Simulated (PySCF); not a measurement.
**CH₈SeSi₃: core binding energies at several levels of theory**

How much do the core binding energies of CH₈SeSi₃ (`[SiH3][Si@H]1C[SiH2][Se]1`) depend on the level of theory, and what does each level cost?

Programs: PySCF 2.14.0, with density-fitted response routines of our own. Each step states its level of theory. These are calculated values for one molecule in the gas phase, unless marked as measured. Atoms count from 0, in the outputs and in this text.

**1. Starting geometry**

13 atoms, charge 0, multiplicity 1; geometry from: GFN2-xTB. The atoms were then displaced at random by about 0.01 Å, so the start is not that level's minimum.

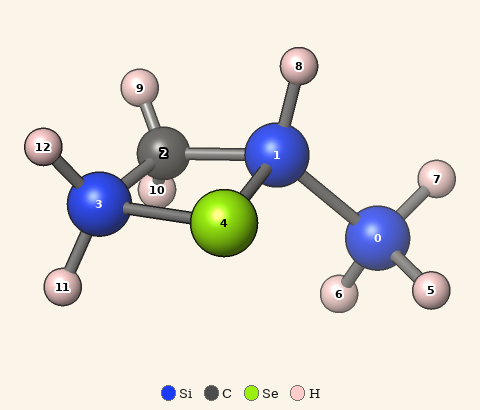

As it starts; silicon blue, carbon dark grey, selenium green, hydrogen pink, atoms numbered.

**2. Geometry optimisation at PBE0-D3(BJ)/def2-SVP**

Job settings and geometry (Å):

```
{"job": {"xc": "PBE0", "basis": "def2-SVP", "d3": "d3bj", "grid": 1, "shake": 0.01, "kind": "geom"}, "charge": 0, "multiplicity": 1}
Si    -2.379220     0.051520    -0.697970
Si    -0.347590     0.857670     0.032980
C      0.758980    -0.353760     1.015340
Si     2.292790    -0.457990    -0.186560
Se     1.261750     0.935210    -1.710440
H     -2.692880     0.419390    -2.096030
H     -2.480290    -1.381370    -0.555950
H     -3.422590     0.669450     0.141630
H     -0.266620     2.192940     0.685300
H      1.057770     0.025330     2.014110
H      0.301510    -1.322420     1.198920
H      2.456040    -1.784380    -0.753110
H      3.466170     0.131520     0.317700
```

Run with:

```
> OMP_NUM_THREADS=1 python probes_run.py task.json out
```

One launch serves the whole session: the jobs run in the order shown.

The log of the run:

```text
step   0  E = -3311.70801684  max force = 0.061004
step   1  E = -3311.72039085  max force = 0.007643
step   2  E = -3311.72102562  max force = 0.002693
step   3  E = -3311.72119817  max force = 0.001072
step   4  E = -3311.72130333  max force = 0.001669
step   5  E = -3311.72148370  max force = 0.002577
step   6  E = -3311.72160496  max force = 0.002128
step   7  E = -3311.72171278  max force = 0.002358
step   8  E = -3311.72186448  max force = 0.001439
step   9  E = -3311.72207526  max force = 0.002055
step  10  E = -3311.72213727  max force = 0.001471
step  11  E = -3311.72218127  max force = 0.000987
step  12  E = -3311.72219039  max force = 0.000756
step  13  E = -3311.72221836  max force = 0.000636
step  14  E = -3311.72224286  max force = 0.000471
step  15  E = -3311.72225426  max force = 0.000328
optimisation converged
```

Wall time 2.9 min (1 thread of Arm Neoverse V1, shared host); peak memory 0.56 GiB.

Step by step:

```csv
step,energy from step 0 (eV),largest force component (eV/Å)
0,0.0000,3.1370
1,-0.3367,0.3930
2,-0.3540,0.1385
3,-0.3587,0.0551
4,-0.3615,0.0858
5,-0.3665,0.1325
6,-0.3698,0.1094
7,-0.3727,0.1213
8,-0.3768,0.0740
9,-0.3825,0.1057
10,-0.3842,0.0756
11,-0.3854,0.0508
12,-0.3857,0.0389
13,-0.3864,0.0327
14,-0.3871,0.0242
15,-0.3874,0.0169
```

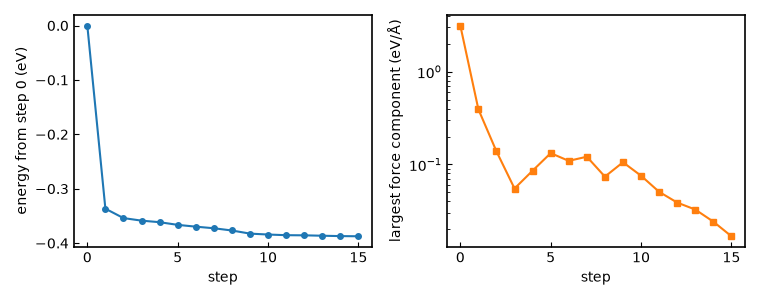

Energy and force, step by step.

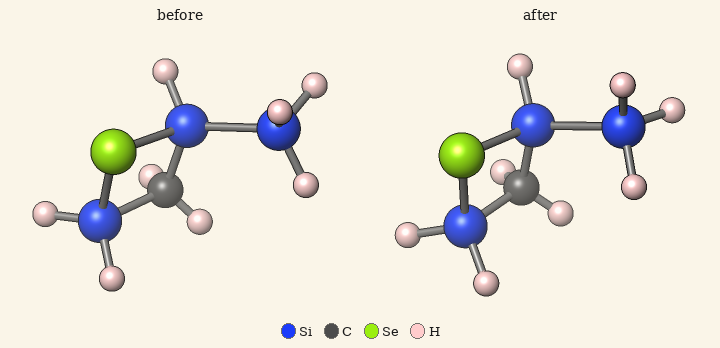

The geometry before (left) and after (right).

Distances of close pairs at the start and the end, largest changes first:

```csv
bond,before (Å),after (Å),change (Å)
Si3–H12,1.407,1.494,+0.087
Si1–Se4,2.374,2.311,-0.063
C2–Si3,1.951,1.893,-0.059
Si0–H6,1.443,1.496,+0.052
Si3–H11,1.452,1.493,+0.042
Si0–Si1,2.305,2.341,+0.036
Si0–H7,1.475,1.497,+0.022
Si0–H5,1.479,1.495,+0.016
```

The final coordinates are the input of the step that follows.

```csv
at the end point,value
point group (found at 0.08 Å tolerance),C1
"rotational constants (GHz, main isotopes)","2.173, 1.122, 0.854"
dipole moment (D),2.05
```

**3. Core-electron binding energies: SCAN, X2C**

Job settings and geometry (Å):

```
{"job": {"kind": "xps"}, "charge": 0, "multiplicity": 1}
Si    -2.236719     0.186980    -0.848385
Si    -0.206738     0.947699     0.033963
C      0.684880    -0.305676     1.148638
Si     2.078190    -0.654418    -0.083820
Se     1.402401     0.915468    -1.623788
H     -2.683754     1.100035    -1.944697
H     -2.019810    -1.182399    -1.409062
H     -3.308527     0.121165     0.195133
H     -0.344584     2.304535     0.649436
H      1.052085     0.158354     2.077055
H      0.084516    -1.190137     1.410042
H      2.049653    -2.041741    -0.635823
H      3.450908    -0.377843     0.436274
```

With the program's defaults for keys left out, this is: delta-SCF UKS SCAN, pcX-2 on the ionised atom, pcseg-1 elsewhere, spin-free X2C.

The log of the run:

```text
ground state, core basis on atom 0 (Si), 177 functions
  cycle   1  E = -3336.53512313  |g| = 4.70e-01
  cycle   2  E = -3336.46392323  |g| = 6.43e-01
  cycle   3  E = -3336.59830644  |g| = 4.81e-02
  cycle   4  E = -3336.59909506  |g| = 2.43e-02
  cycle   5  E = -3336.59928474  |g| = 9.50e-03
  cycle   6  E = -3336.59931635  |g| = 2.84e-03
  cycle   7  E = -3336.59931322  |g| = 7.96e-04
  cycle   8  E = -3336.59931344  |g| = 3.00e-04
  E(ground) = -3336.66227879 Eh
hole in Si 1s of atom 0
  cycle   1  E = -3267.67496357  |g| = 4.35e+00
  cycle   2  E = -3266.09506816  |g| = 2.52e+00
  cycle   3  E = -3260.31261073  |g| = 2.25e+00
  cycle   4  E = -3268.61150698  |g| = 3.94e-01
  cycle   5  E = -3268.69559114  |g| = 2.74e-01
  cycle   6  E = -3268.74213066  |g| = 8.42e-02
  cycle   7  E = -3268.74632283  |g| = 3.87e-02
  cycle   8  E = -3268.74732873  |g| = 7.58e-03
  cycle   9  E = -3268.74736265  |g| = 2.98e-03
  cycle  10  E = -3268.74736915  |g| = 8.68e-04
  cycle  11  E = -3268.74736844  |g| = 3.66e-04
  E(ion) = -3268.81823112 Eh   <S^2> = 0.7527   hole on atom = 1.000   binding energy = 1846.131 eV
hole in Si 2p of atom 0
  cycle   1  E = -3332.33249208  |g| = 1.23e+00
  cycle   2  E = -3331.29497329  |g| = 1.51e+00
  cycle   3  E = -3332.46444324  |g| = 4.91e-01
  cycle   4  E = -3332.65015654  |g| = 1.65e-01
  cycle   5  E = -3332.66247218  |g| = 9.21e-02
  cycle   6  E = -3332.66831962  |g| = 3.09e-02
  cycle   7  E = -3332.66893892  |g| = 8.65e-03
  cycle   8  E = -3332.66898109  |g| = 3.31e-03
  cycle   9  E = -3332.66898783  |g| = 9.25e-04
  cycle  10  E = -3332.66898839  |g| = 3.32e-04
  E(ion) = -3332.74359089 Eh   <S^2> = 0.7531   hole on atom = 1.002   binding energy = 106.633 eV
  2p3/2 = 106.427 eV   2p1/2 = 107.050 eV
ground state, core basis on atom 1 (Si), 177 functions
  cycle   1  E = -3336.60196641  |g| = 2.87e-01
  cycle   2  E = -3336.60197087  |g| = 3.89e-02
  cycle   3  E = -3336.60172141  |g| = 4.13e-02
  cycle   4  E = -3336.60216918  |g| = 1.17e-02
  cycle   5  E = -3336.60221983  |g| = 1.96e-03
  cycle   6  E = -3336.60222233  |g| = 3.18e-04
  E(ground) = -3336.66563914 Eh
hole in Si 1s of atom 1
  cycle   1  E = -3267.65082070  |g| = 4.35e+00
  cycle   2  E = -3267.07106745  |g| = 2.43e+00
  cycle   3  E = -3267.57142260  |g| = 1.20e+00
  cycle   4  E = -3268.56397926  |g| = 4.87e-01
  cycle   5  E = -3268.71148963  |g| = 1.87e-01
  cycle   6  E = -3268.72980002  |g| = 9.24e-02
  cycle   7  E = -3268.73524795  |g| = 1.98e-02
  cycle   8  E = -3268.73551714  |g| = 5.95e-03
  cycle   9  E = -3268.73554187  |g| = 2.27e-03
  cycle  10  E = -3268.73554527  |g| = 7.90e-04
  cycle  11  E = -3268.73554713  |g| = 4.72e-04
  E(ion) = -3268.80708166 Eh   <S^2> = 0.7534   hole on atom = 1.000   binding energy = 1846.525 eV
hole in Si 2p of atom 1
  cycle   1  E = -3332.31054004  |g| = 1.24e+00
  cycle   2  E = -3331.65779937  |g| = 1.47e+00
  cycle   3  E = -3332.49403741  |g| = 4.63e-01
  cycle   4  E = -3332.63878987  |g| = 1.68e-01
  cycle   5  E = -3332.65527459  |g| = 7.81e-02
  cycle   6  E = -3332.65954179  |g| = 1.74e-02
  cycle   7  E = -3332.65971404  |g| = 6.90e-03
  cycle   8  E = -3332.65974718  |g| = 1.96e-03
  cycle   9  E = -3332.65975087  |g| = 9.19e-04
  cycle  10  E = -3332.65974972  |g| = 4.20e-04
  E(ion) = -3332.73500332 Eh   <S^2> = 0.7542   hole on atom = 1.002   binding energy = 106.958 eV
  2p3/2 = 106.711 eV   2p1/2 = 107.336 eV
ground state, core basis on atom 2 (C), 166 functions
  cycle   1  E = -3336.50925973  |g| = 5.93e-02
  cycle   2  E = -3336.50918745  |g| = 2.58e-02
  cycle   3  E = -3336.50922911  |g| = 2.29e-02
  cycle   4  E = -3336.50938773  |g| = 2.55e-03
  cycle   5  E = -3336.50939230  |g| = 5.50e-04
  cycle   6  E = -3336.50939400  |g| = 1.58e-04
  E(ground) = -3336.61408575 Eh
hole in C 1s of atom 2
  cycle   1  E = -3325.25980102  |g| = 1.51e+00
  cycle   2  E = -3324.00926136  |g| = 2.09e+00
  cycle   3  E = -3325.72727630  |g| = 4.48e-01
  cycle   4  E = -3325.76513738  |g| = 3.40e-01
  cycle   5  E = -3325.85010024  |g| = 7.95e-02
  cycle   6  E = -3325.85347519  |g| = 9.77e-03
  cycle   7  E = -3325.85354306  |g| = 5.68e-03
  cycle   8  E = -3325.85357042  |g| = 2.25e-03
  cycle   9  E = -3325.85357238  |g| = 1.19e-03
  cycle  10  E = -3325.85357401  |g| = 3.24e-04
  E(ion) = -3325.95732955 Eh   <S^2> = 0.7703   hole on atom = 1.000   binding energy = 289.985 eV
ground state, core basis on atom 3 (Si), 177 functions
  cycle   1  E = -3336.60271538  |g| = 2.87e-01
  cycle   2  E = -3336.60272293  |g| = 3.78e-02
  cycle   3  E = -3336.60249130  |g| = 3.87e-02
  cycle   4  E = -3336.60283887  |g| = 1.25e-02
  cycle   5  E = -3336.60289444  |g| = 1.47e-03
  cycle   6  E = -3336.60289320  |g| = 2.05e-04
  E(ground) = -3336.66638263 Eh
hole in Si 1s of atom 3
  cycle   1  E = -3267.65068996  |g| = 4.35e+00
  cycle   2  E = -3266.97036561  |g| = 2.45e+00
  cycle   3  E = -3267.59269976  |g| = 1.18e+00
  cycle   4  E = -3268.54875179  |g| = 4.94e-01
  cycle   5  E = -3268.69385796  |g| = 2.14e-01
  cycle   6  E = -3268.71982861  |g| = 9.12e-02
  cycle   7  E = -3268.72507060  |g| = 2.09e-02
  cycle   8  E = -3268.72537766  |g| = 6.41e-03
  cycle   9  E = -3268.72540605  |g| = 1.92e-03
  cycle  10  E = -3268.72540643  |g| = 5.85e-04
  cycle  11  E = -3268.72540850  |g| = 3.80e-04
  E(ion) = -3268.79667118 Eh   <S^2> = 0.7530   hole on atom = 1.000   binding energy = 1846.829 eV
hole in Si 2p of atom 3
  cycle   1  E = -3332.31069126  |g| = 1.24e+00
  cycle   2  E = -3331.70055437  |g| = 1.43e+00
  cycle   3  E = -3332.48340647  |g| = 4.63e-01
  cycle   4  E = -3332.63106734  |g| = 1.65e-01
  cycle   5  E = -3332.64648414  |g| = 7.85e-02
  cycle   6  E = -3332.65070144  |g| = 1.88e-02
  cycle   7  E = -3332.65090696  |g| = 6.61e-03
  cycle   8  E = -3332.65093644  |g| = 1.81e-03
  cycle   9  E = -3332.65093896  |g| = 5.29e-04
  cycle  10  E = -3332.65093715  |g| = 2.51e-04
  E(ion) = -3332.72583480 Eh   <S^2> = 0.7537   hole on atom = 1.002   binding energy = 107.228 eV
  2p3/2 = 106.984 eV   2p1/2 = 107.608 eV
```

Run time: 55 s. Hardware: 1 thread of Arm Neoverse V1, shared host; peak memory 0.56 GiB.

Binding energies by hole, beside the orbital energy of the ground state; the difference holds orbital relaxation and, for a density functional, its self-interaction error:

```csv
hole,stands for,environment,ΔSCF (eV; 2p as the shell's mean),−ε (eV),⟨S²⟩
Si1s on Si0,Si0,"silicon bonded to Si, 3 H",1846.13,1793.3,0.753
Si2p on Si0,Si0,"silicon bonded to Si, 3 H",106.63,96.2,0.753
Si1s on Si1,Si1,"silicon bonded to C, Se, Si, H, in a 4-membered ring",1846.53,1794.1,0.753
Si2p on Si1,Si1,"silicon bonded to C, Se, Si, H, in a 4-membered ring",106.92,96.8,0.754
C1s on C2,C2,sp3 CH2 bonded to 2 Si,289.99,273.8,0.770
Si1s on Si3,Si3,"silicon bonded to C, Se, 2 H, in a 4-membered ring",1846.83,1794.1,0.753
Si2p on Si3,Si3,"silicon bonded to C, Se, 2 H, in a 4-membered ring",107.19,96.8,0.754
```

With the spin-orbit splitting: Si0 2p3/2 106.43, 2p1/2 107.05 eV; Si1 2p3/2 106.71, 2p1/2 107.34 eV; Si3 2p3/2 106.98, 2p1/2 107.61 eV. The table gives each 2p level as the mean over the whole 2p shell (two parts 2p3/2, one part 2p1/2), which differs a little from the single hole in the log.

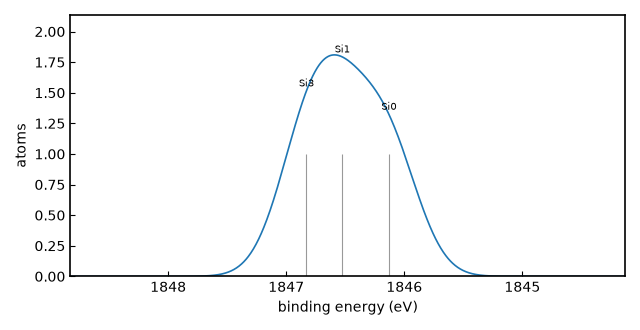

The Si1s photoelectron lines, weighted by the number of atoms. Lines are broadened to a width of 0.60 eV (Gaussian).

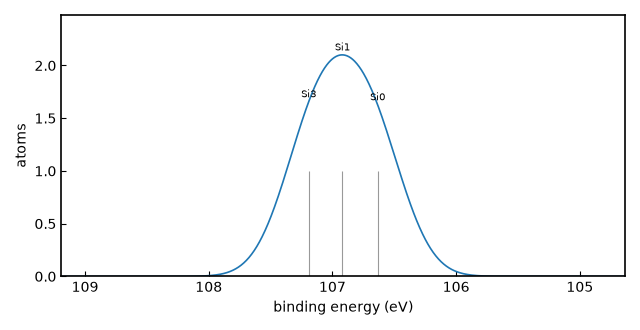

The Si2p photoelectron lines, weighted by the number of atoms. Lines are broadened to a width of 0.60 eV (Gaussian).

**4. Core holes by ΔSCF: B3LYP, X2C**

The job, as its differences from that of step 3:

```diff
@@ -1,2 +1,2 @@
-{"job": {"kind": "xps"}, "charge": 0, "multiplicity": 1}
+{"job": {"kind": "xps", "xc": "B3LYP"}, "charge": 0, "multiplicity": 1}
 Si    -2.236719     0.186980    -0.848385
```

Method: delta-SCF UKS B3LYP, pcX-2 on the ionised atom, pcseg-1 elsewhere, spin-free X2C.

The log of the run:

```text
ground state, core basis on atom 0 (Si), 177 functions
  cycle   1  E = -3336.53293027  |g| = 4.11e-01
  cycle   2  E = -3336.50164904  |g| = 5.09e-01
  cycle   3  E = -3336.58337929  |g| = 2.73e-02
  cycle   4  E = -3336.58363610  |g| = 1.03e-02
  cycle   5  E = -3336.58367219  |g| = 4.04e-03
  cycle   6  E = -3336.58367805  |g| = 9.08e-04
  cycle   7  E = -3336.58367451  |g| = 2.62e-04
  E(ground) = -3336.58638948 Eh
hole in Si 1s of atom 0
  cycle   1  E = -3267.69754939  |g| = 4.39e+00
  cycle   2  E = -3267.57839390  |g| = 2.18e+00
  cycle   3  E = -3268.30051255  |g| = 8.13e-01
  cycle   4  E = -3268.72086804  |g| = 3.07e-01
  cycle   5  E = -3268.78115381  |g| = 1.16e-01
  cycle   6  E = -3268.78991283  |g| = 2.90e-02
  cycle   7  E = -3268.79041910  |g| = 1.39e-02
  cycle   8  E = -3268.79053055  |g| = 2.46e-03
  cycle   9  E = -3268.79053773  |g| = 6.20e-04
  cycle  10  E = -3268.79053742  |g| = 1.41e-04
  E(ion) = -3268.79325152 Eh   <S^2> = 0.7519   hole on atom = 1.000   binding energy = 1844.745 eV
hole in Si 2p of atom 0
  cycle   1  E = -3332.32495670  |g| = 1.22e+00
  cycle   2  E = -3332.17693887  |g| = 1.09e+00
  cycle   3  E = -3332.61624147  |g| = 2.53e-01
  cycle   4  E = -3332.65961344  |g| = 1.02e-01
  cycle   5  E = -3332.66629149  |g| = 3.41e-02
  cycle   6  E = -3332.66707154  |g| = 8.56e-03
  cycle   7  E = -3332.66712139  |g| = 2.31e-03
  cycle   8  E = -3332.66712370  |g| = 8.78e-04
  cycle   9  E = -3332.66712428  |g| = 1.80e-04
  E(ion) = -3332.66989692 Eh   <S^2> = 0.7529   hole on atom = 1.002   binding energy = 106.573 eV
  2p3/2 = 106.363 eV   2p1/2 = 106.981 eV
ground state, core basis on atom 1 (Si), 177 functions
  cycle   1  E = -3336.58567762  |g| = 1.63e-01
  cycle   2  E = -3336.58569758  |g| = 3.70e-02
  cycle   3  E = -3336.58566518  |g| = 2.95e-02
  cycle   4  E = -3336.58589294  |g| = 6.98e-03
  cycle   5  E = -3336.58590996  |g| = 1.24e-03
  cycle   6  E = -3336.58590749  |g| = 1.26e-04
  E(ground) = -3336.58891683 Eh
hole in Si 1s of atom 1
  cycle   1  E = -3267.67406452  |g| = 4.39e+00
  cycle   2  E = -3267.46013282  |g| = 2.28e+00
  cycle   3  E = -3268.03979409  |g| = 1.00e+00
  cycle   4  E = -3268.65973950  |g| = 4.12e-01
  cycle   5  E = -3268.77287361  |g| = 1.08e-01
  cycle   6  E = -3268.77876336  |g| = 5.42e-02
  cycle   7  E = -3268.78054573  |g| = 1.10e-02
  cycle   8  E = -3268.78062423  |g| = 2.27e-03
  cycle   9  E = -3268.78062826  |g| = 5.29e-04
  cycle  10  E = -3268.78062908  |g| = 1.39e-04
  E(ion) = -3268.78361383 Eh   <S^2> = 0.7521   hole on atom = 1.000   binding energy = 1845.076 eV
hole in Si 2p of atom 1
  cycle   1  E = -3332.30361104  |g| = 1.24e+00
  cycle   2  E = -3331.91685715  |g| = 1.32e+00
  cycle   3  E = -3332.56642695  |g| = 3.51e-01
  cycle   4  E = -3332.64953893  |g| = 1.14e-01
  cycle   5  E = -3332.65762883  |g| = 4.31e-02
  cycle   6  E = -3332.65886653  |g| = 8.70e-03
  cycle   7  E = -3332.65891131  |g| = 2.12e-03
  cycle   8  E = -3332.65891305  |g| = 7.30e-04
  cycle   9  E = -3332.65891353  |g| = 2.24e-04
  E(ion) = -3332.66187273 Eh   <S^2> = 0.7540   hole on atom = 1.002   binding energy = 106.860 eV
  2p3/2 = 106.609 eV   2p1/2 = 107.230 eV
ground state, core basis on atom 2 (C), 166 functions
  cycle   1  E = -3336.52105140  |g| = 4.31e-02
  cycle   2  E = -3336.52098418  |g| = 2.21e-02
  cycle   3  E = -3336.52102596  |g| = 1.89e-02
  cycle   4  E = -3336.52113078  |g| = 1.92e-03
  cycle   5  E = -3336.52113202  |g| = 2.54e-04
  E(ground) = -3336.52350652 Eh
hole in C 1s of atom 2
  cycle   1  E = -3325.27912668  |g| = 1.52e+00
  cycle   2  E = -3324.49136701  |g| = 1.89e+00
  cycle   3  E = -3325.81019247  |g| = 3.18e-01
  cycle   4  E = -3325.84351555  |g| = 1.72e-01
  cycle   5  E = -3325.86435748  |g| = 3.64e-02
  cycle   6  E = -3325.86517866  |g| = 3.56e-03
  cycle   7  E = -3325.86519159  |g| = 1.57e-03
  cycle   8  E = -3325.86519282  |g| = 7.18e-04
  cycle   9  E = -3325.86519367  |g| = 3.21e-04
  E(ion) = -3325.86760966 Eh   <S^2> = 0.7606   hole on atom = 1.000   binding energy = 289.962 eV
ground state, core basis on atom 3 (Si), 177 functions
  cycle   1  E = -3336.58723916  |g| = 1.65e-01
  cycle   2  E = -3336.58729055  |g| = 3.94e-02
  cycle   3  E = -3336.58732063  |g| = 2.65e-02
  cycle   4  E = -3336.58747153  |g| = 5.44e-03
  cycle   5  E = -3336.58748109  |g| = 4.00e-04
  E(ground) = -3336.59021907 Eh
hole in Si 1s of atom 3
  cycle   1  E = -3267.67374431  |g| = 4.39e+00
  cycle   2  E = -3267.53789598  |g| = 2.24e+00
  cycle   3  E = -3268.12583839  |g| = 9.41e-01
  cycle   4  E = -3268.65753849  |g| = 3.94e-01
  cycle   5  E = -3268.76169962  |g| = 1.08e-01
  cycle   6  E = -3268.76769206  |g| = 5.22e-02
  cycle   7  E = -3268.76931959  |g| = 1.03e-02
  cycle   8  E = -3268.76938519  |g| = 2.25e-03
  cycle   9  E = -3268.76938906  |g| = 4.35e-04
  E(ion) = -3268.77208048 Eh   <S^2> = 0.7521   hole on atom = 1.000   binding energy = 1845.426 eV
hole in Si 2p of atom 3
  cycle   1  E = -3332.30362041  |g| = 1.23e+00
  cycle   2  E = -3331.99421320  |g| = 1.25e+00
  cycle   3  E = -3332.55985293  |g| = 3.45e-01
  cycle   4  E = -3332.64157577  |g| = 1.06e-01
  cycle   5  E = -3332.64850562  |g| = 4.19e-02
  cycle   6  E = -3332.64963511  |g| = 9.21e-03
  cycle   7  E = -3332.64968196  |g| = 2.09e-03
  cycle   8  E = -3332.64968705  |g| = 6.57e-04
  cycle   9  E = -3332.64968694  |g| = 2.13e-04
  E(ion) = -3332.65236662 Eh   <S^2> = 0.7538   hole on atom = 1.002   binding energy = 107.154 eV
  2p3/2 = 106.905 eV   2p1/2 = 107.525 eV
```

It took 91 s on 1 thread of Arm Neoverse V1, shared host; peak memory 0.8 GiB.

The holes in one table. −ε is the ground-state orbital energy:

```csv
hole,stands for,environment,ΔSCF (eV; 2p as the shell's mean),−ε (eV),⟨S²⟩
Si1s on Si0,Si0,"silicon bonded to Si, 3 H",1844.75,1802.9,0.752
Si2p on Si0,Si0,"silicon bonded to Si, 3 H",106.57,98.8,0.753
Si1s on Si1,Si1,"silicon bonded to C, Se, Si, H, in a 4-membered ring",1845.08,1803.6,0.752
Si2p on Si1,Si1,"silicon bonded to C, Se, Si, H, in a 4-membered ring",106.82,99.4,0.754
C1s on C2,C2,sp3 CH2 bonded to 2 Si,289.96,277.0,0.761
Si1s on Si3,Si3,"silicon bonded to C, Se, 2 H, in a 4-membered ring",1845.43,1803.6,0.752
Si2p on Si3,Si3,"silicon bonded to C, Se, 2 H, in a 4-membered ring",107.11,99.4,0.754
```

With the spin-orbit splitting: Si0 2p3/2 106.36, 2p1/2 106.98 eV; Si1 2p3/2 106.61, 2p1/2 107.23 eV; Si3 2p3/2 106.90, 2p1/2 107.53 eV. The table gives each 2p level as the mean over the whole 2p shell (two parts 2p3/2, one part 2p1/2), which differs a little from the single hole in the log.

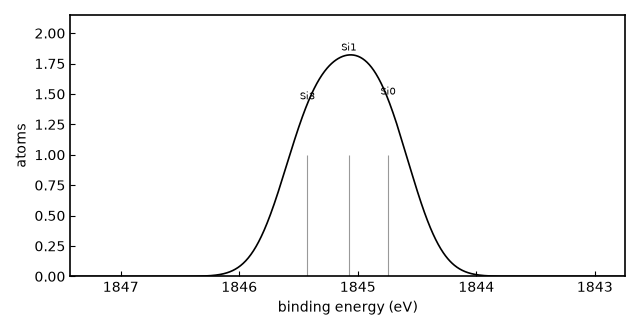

The Si1s photoelectron lines, weighted by the number of atoms. Lines are broadened to a width of 0.60 eV (Gaussian).

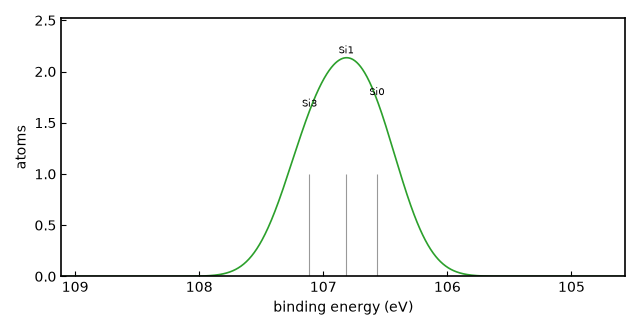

The Si2p photoelectron lines, weighted by the number of atoms. Lines are broadened to a width of 0.60 eV (Gaussian).

[end of part 1 of 4]
